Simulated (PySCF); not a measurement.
**C₂H₅O₃S (charge −1): NMR shielding calculation**

System: C₂H₅O₃S, charge −1.
Method: GIAO PBE0/aug-pcSseg-1 NMR shielding, non-relativistic, gas phase (PySCF 2.14.0).

The geometry comes from this level: GFN2-xTB. Figures and captions count atoms from 1; the log counts them from 0 in places.

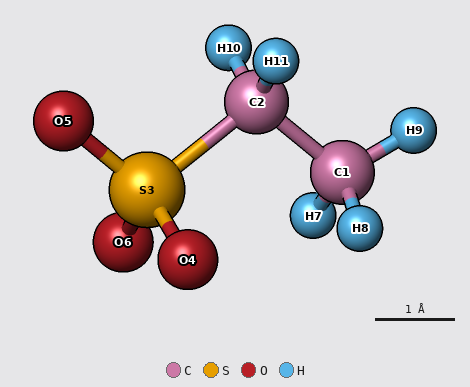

*The input geometry (ball-and-stick view, seen at a tilt; atoms are numbered from 1 in the order of the input).*

Bond lengths as drawn: C–C 1.50 Å, C–H 1.09 Å, C–S 1.84 Å and O–S 1.46 Å.

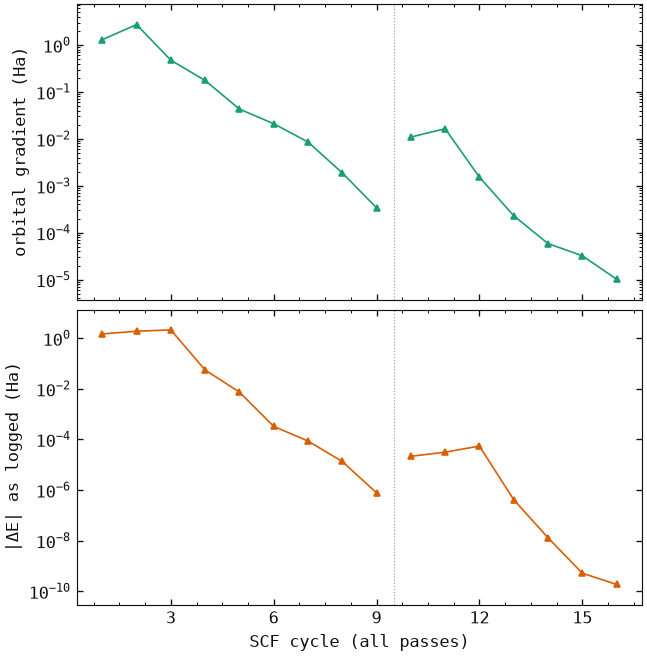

*Convergence of the self-consistent field: orbital gradient and size of the energy change against the SCF cycle. The dotted line marks the change from a coarse to the final integration grid.*

The first 9 cycles use a coarse grid, the final grid takes over at cycle 10, and the field converges after 16 cycles in all.

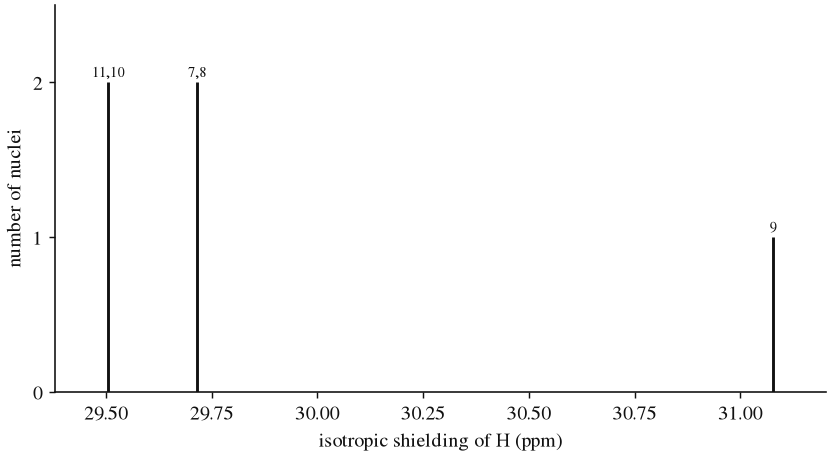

*Isotropic shieldings of the hydrogen nuclei in this fixed geometry, labelled by atom number; shielding grows to the right, so chemical shift grows to the left.*

The least shielded is H11 (29.5 ppm), the most shielded H9 (31.1 ppm).

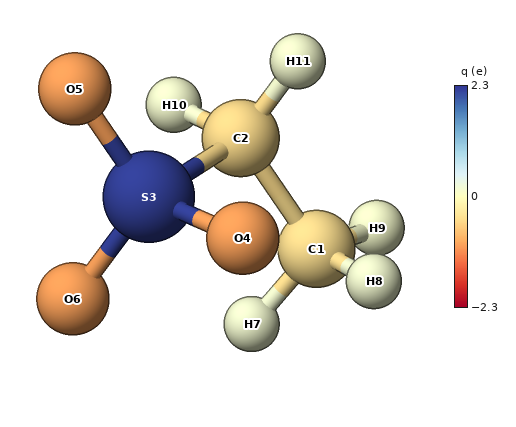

*IAO charges, as the colour of each atom (ball-and-stick view, seen at a tilt; atoms are numbered from 1 in the order of the input).*

By element: C −0.48 to −0.43, S +2.20, O −1.00 to −0.99 and H +0.11 to +0.15 e.

These pictures come from the run below.

Input:
```
{"job": {"kind": "nmr", "xc": "PBE0", "basis": "aug-pcSseg-1", "pop": true}, "charge": -1, "multiplicity": 1}
C     -1.271454    -0.290662     0.355604
C     -0.189846     0.741824     0.194929
S      1.358495    -0.220327    -0.052714
O      1.118135    -1.003772    -1.264623
O      2.409807     0.787189    -0.203152
O      1.489872    -1.029820     1.158821
H     -1.009754    -0.925286     1.199620
H     -1.280832    -0.912202    -0.537234
H     -2.264602     0.139868     0.513307
H     -0.040106     1.351847     1.080168
H     -0.314291     1.364012    -0.685758
```

The first line tells a small driver script what to run in PySCF; the rest is the geometry in Å.

Launched with:
```bash
OMP_NUM_THREADS=1 python <driver script> task.json out
```

The program's output:
```
coarse grid: 10160 points
cycle   1  E = -702.2390183767  dE =  1.466e+00  |g| = 1.294e+00  |ddm| = 4.217e+00
cycle   2  E = -700.3638460379  dE =  1.875e+00  |g| = 2.722e+00  |ddm| = 1.161e+02
cycle   3  E = -702.4832100141  dE = -2.119e+00  |g| = 4.749e-01  |ddm| = 1.161e+02
cycle   4  E = -702.5382555370  dE = -5.505e-02  |g| = 1.753e-01  |ddm| = 6.875e-01
cycle   5  E = -702.5456624270  dE = -7.407e-03  |g| = 4.316e-02  |ddm| = 3.038e-01
cycle   6  E = -702.5459877654  dE = -3.253e-04  |g| = 2.102e-02  |ddm| = 6.610e-02
cycle   7  E = -702.5460737496  dE = -8.598e-05  |g| = 8.593e-03  |ddm| = 3.122e-02
cycle   8  E = -702.5460871016  dE = -1.335e-05  |g| = 1.886e-03  |ddm| = 1.031e-02
cycle   9  E = -702.5460878689  dE = -7.674e-07  |g| = 3.396e-04  |ddm| = 2.925e-03
final grid: 94648 points
cycle  10  E = -702.6146713300  dE = -2.144e-05  |g| = 1.092e-02  |ddm| = 6.259e-02
cycle  11  E = -702.6146403735  dE =  3.096e-05  |g| = 1.645e-02  |ddm| = 2.869e-02
cycle  12  E = -702.6146947016  dE = -5.433e-05  |g| = 1.530e-03  |ddm| = 1.803e-02
cycle  13  E = -702.6146951136  dE = -4.120e-07  |g| = 2.304e-04  |ddm| = 1.602e-03
cycle  14  E = -702.6146951265  dE = -1.291e-08  |g| = 5.877e-05  |ddm| = 4.295e-04
cycle  15  E = -702.6146951270  dE = -5.127e-10  |g| = 3.231e-05  |ddm| = 8.947e-05
cycle  16  E = -702.6146951272  dE = -1.835e-10  |g| = 1.025e-05  |ddm| = 4.000e-05
converged SCF energy = -702.6146951272

GIAO shielding tensors (ppm)
atom      isotropic    diamagn.    paramagn.     s11        s22        s33       span
  0 C      174.141     267.969     -93.828    161.744    172.757    187.923     26.179
  1 C      133.338     272.110    -138.772    115.177    116.145    168.692     53.515
  2 S      186.608    1043.782    -857.173     50.706    245.112    264.007    213.300
  3 O      120.745     405.881    -285.135     77.518    102.596    182.122    104.604
  4 O      111.974     404.467    -292.493     77.463     93.801    164.657     87.194
  5 O      120.681     404.844    -284.163     77.753    102.514    181.776    104.022
  6 H       29.710      29.714      -0.005     25.095     29.962     34.072      8.977
  7 H       29.724      30.457      -0.733     25.119     29.956     34.097      8.977
  8 H       31.077      31.123      -0.046     26.821     28.406     38.004     11.183
  9 H       29.507      32.892      -3.385     26.382     28.969     33.170      6.788
 10 H       29.505      33.367      -3.863     26.397     28.960     33.157      6.761
```

Results in brief:

- outcome: converged
- total energy: −702.614695 hartree
- HOMO: −2.18 eV
- LUMO: 2.61 eV
- isotropic shielding, C: 133.3 to 174.1 ppm
- isotropic shielding, S: 186.6 ppm
- isotropic shielding, O: 112.0 to 120.7 ppm
- isotropic shielding, H: 29.5 to 31.1 ppm
- hardware: 1 CPU thread, shared host
- wall time: 25 s
- peak memory: 0.82 GiB

Remarks:

Settings noted for this run: PBE0/aug-pcSseg-1.

Hardware: one thread of Intel Xeon Platinum 8488C. The machine was shared with other jobs.
